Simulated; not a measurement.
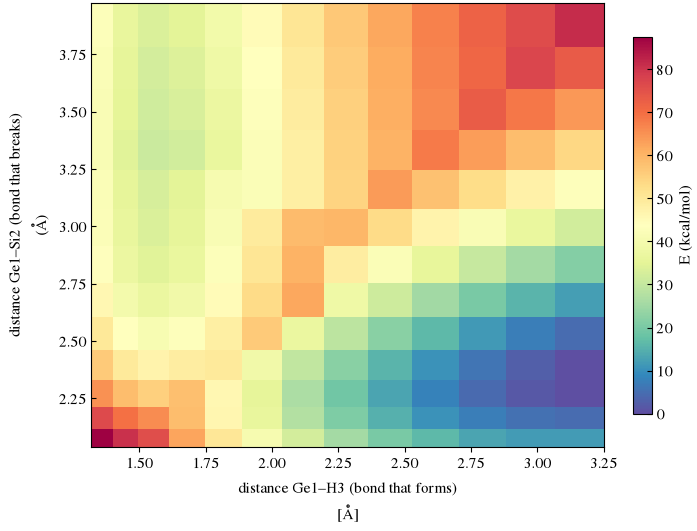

Energy landscape of the reacting system F₂GeH₄Si (fragments F₂GeH₄Si where the first distance is long, GeH₄ + F₂Si where the second is long). First axis: distance Ge1–H3 (bond that forms). Second axis: distance Ge1–Si2 (bond that breaks). Relaxed at each point: all other coordinates. Grid: 13 × 13 points. Points are written as (first, second). Energies: kcal/mol, counted from the lowest grid point. Energies and slopes of some neighbouring points disagree (a jump in structure or state, or too coarse a mesh). The reference is spin-restricted, so regions where a bond is pulled apart into radicals lie too high. Computed with RKS SPW92 (LDA)/def2-SVP.

In the figure: one coloured cell a grid point. 

Describe this landscape.

The lowest grid point is at (3.159 Å, 2.271 Å). It lies at the edge of the scanned range, so the true minimum may lie outside. Some other grid points that lie below all their computed neighbours, which need not make them true minima: (1.551 Å, 3.335 Å) (31 kcal/mol higher). The highest grid point, (1.359 Å, 2.079 Å), lies 88 kcal/mol above the lowest.

The input of one point:

```yaml
crystal:
  periodic: [false, false, false]
  atoms:
    - { symbol: Ge, position_ang: [-0.749745, 0.014498, 0.885219] }
    - { symbol: Si, position_ang: [0.72835, 0.033366, -0.838824] }
    - { symbol: H, position_ang: [0.76926, -1.371437, -1.512925] }
    - { symbol: F, position_ang: [2.252916, 0.36444, -0.426627] }
    - { symbol: F, position_ang: [0.383304, 1.075366, -2.021615] }
    - { symbol: H, position_ang: [-0.338582, -1.071628, 1.900609] }
    - { symbol: H, position_ang: [-2.144183, -0.385021, 0.360177] }
    - { symbol: H, position_ang: [-0.901421, 1.340414, 1.653984] }
basis:
  gaussian: { orbitals: def2-SVP }
hamiltonian:
  xc: lda
output:
  forces: true
relax:
  f_tol: 0.02
  max_steps: 50
  escape_saddle: false
  constraints: [{ distance: [0, 2] }, { distance: [0, 1] }]
scf:
  lower_state_search: "off"
```

Time for the 169 points that were run: 26 min on 1 thread of Arm Neoverse V2, on a shared host.
